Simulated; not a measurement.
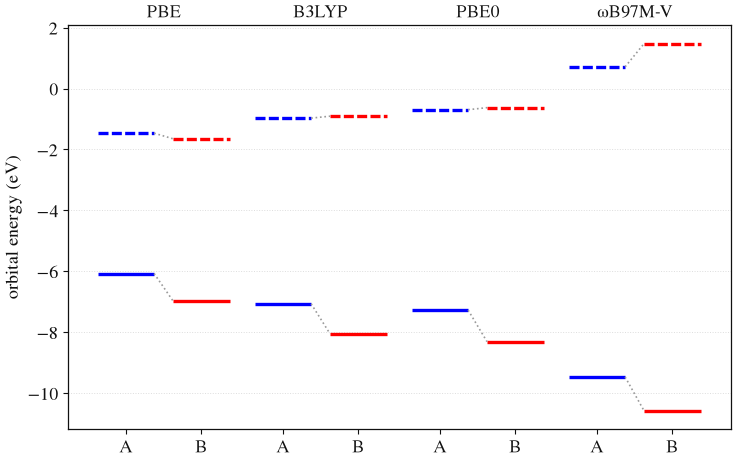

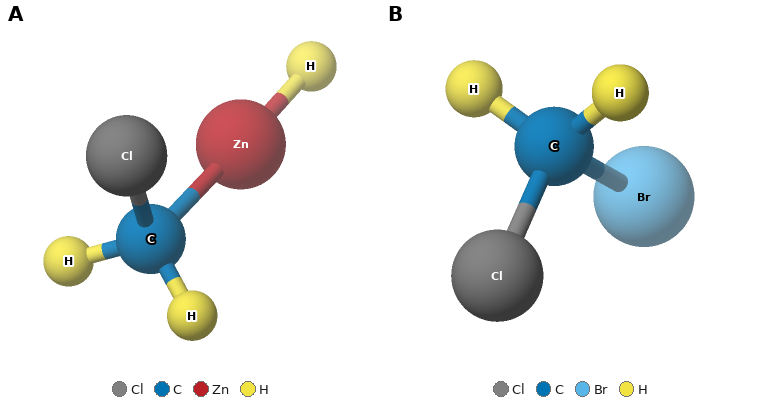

One change: A, CH₃ClZn (SMILES Cl[CH2][ZnH]), becomes B, CH₂BrCl (SMILES ClCBr). ZnH on C is replaced by Br. HOMO (solid) and LUMO (dashed) computed in def2-TZVPP at PBE0-D4/def2-TZVP geometries, both minima by their frequencies, gas phase. Empty levels above zero depend strongly on the basis.

**What does the change do to HOMO and LUMO?**

PBE: the HOMO falls by 0.90 eV, the LUMO falls by 0.18 eV, and the separation goes from 4.61 to 5.32 eV. B3LYP: the HOMO falls by 0.98 eV, the LUMO rises by 0.06 eV, and the separation goes from 6.10 to 7.15 eV. PBE0: the HOMO falls by 1.03 eV, the LUMO rises by 0.07 eV, and the separation goes from 6.58 to 7.68 eV. ωB97M-V: the HOMO falls by 1.11 eV, the LUMO rises by 0.76 eV, and the separation goes from 10.19 to 12.05 eV.

**Do the functionals agree on the effect?**

Not on every direction; the HOMO shift lies between −1.11 and −0.90 eV and the LUMO shift between −0.18 and 0.76 eV, while the separations themselves differ by up to 6.7 eV between functionals.
